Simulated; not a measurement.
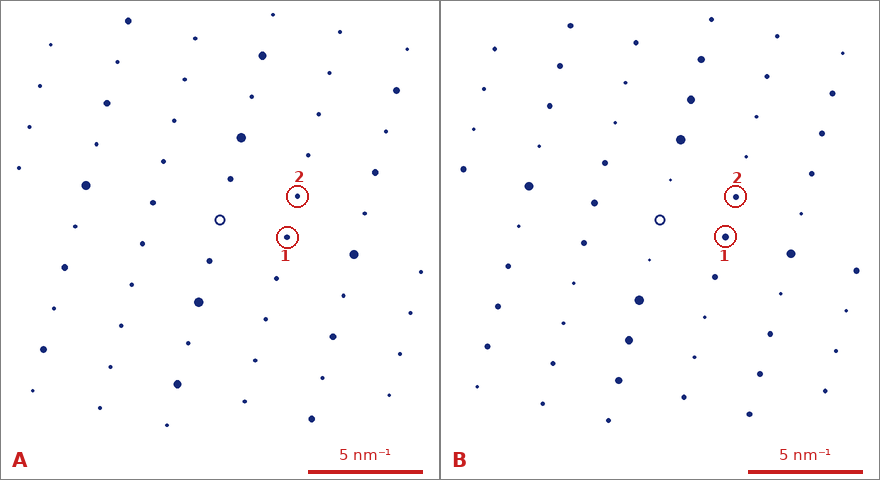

Kinematic electron diffraction patterns (200 kV, B = 0.5 Å², same scale) along [110] of the run's own cell, for the start and the end of one relaxation of Rb2As6Au with DFT, PAW plane waves, pbesol. k mesh 6×6×6. The start is a generated model structure, and the relaxation ends in the nearest stationary point of its symmetry, not necessarily the ground state. Spot 1 is -1 1 0 and spot 2 is -1 1 1 in both.

Start structure:

```yaml
crystal:
  lattice:
    - [0.00000, 4.64998, 4.64998]
    - [4.64998, 0.00000, 4.64998]
    - [4.64998, 4.64998, 0.00000]
  atoms:
    - { symbol: Au, position: [0.00000, 0.00000, 0.00000] }
    - { symbol: Rb, position: [0.25000, 0.25000, 0.25000] }
    - { symbol: Rb, position: [0.75000, 0.75000, 0.75000] }
    - { symbol: As, position: [0.75000, 0.25000, 0.25000] }
    - { symbol: As, position: [0.25000, 0.75000, 0.25000] }
    - { symbol: As, position: [0.25000, 0.75000, 0.75000] }
    - { symbol: As, position: [0.75000, 0.25000, 0.75000] }
    - { symbol: As, position: [0.25000, 0.25000, 0.75000] }
    - { symbol: As, position: [0.75000, 0.75000, 0.25000] }
```

Which pattern belongs to the start structure, and which to the relaxed one?

A is the start: its cell gives d(1) = 3.288 Å, d(2) = 2.804 Å and an angle of 31.5°. B is the relaxed structure, with d(1) = 3.366 Å (+2.4 %), d(2) = 2.871 Å (+2.4 %) and 31.5°.

Name reflections whose intensity changes strongly on relaxation.

0 0 3 goes from 3.7 to 56 % of the strongest spot; 0 0 1 goes from 11 to 0.078 % of the strongest spot; 2 -2 -3 goes from 1.6 to 13 % of the strongest spot.

Summarise the relaxation behind the change.

The volume changed by +7.3 % to 23.98 Å³ an atom; with the mean shift removed, the atoms moved by up to 0.42 Å relative to the cell; the space group stayed Fm-3m (No. 225); the free energy fell by 480 meV an atom. Relaxed cell: a = 6.733 Å, b = 6.733 Å, c = 6.733 Å, α = 60.00°, β = 60.00°, γ = 60.00°.

Time and hardware: the run behind this (9 atoms in its input) needed 1.7 min on 2 threads of Intel Xeon Platinum 8259CL (Skylake/Cascade Lake). The command was `dft run input.yaml --threads 2 --pin off --max-ram 3584MiB --backend cpu --events-out ev --progress --plain --runs-dir out`. The host was shared with other jobs. The program was a development build.
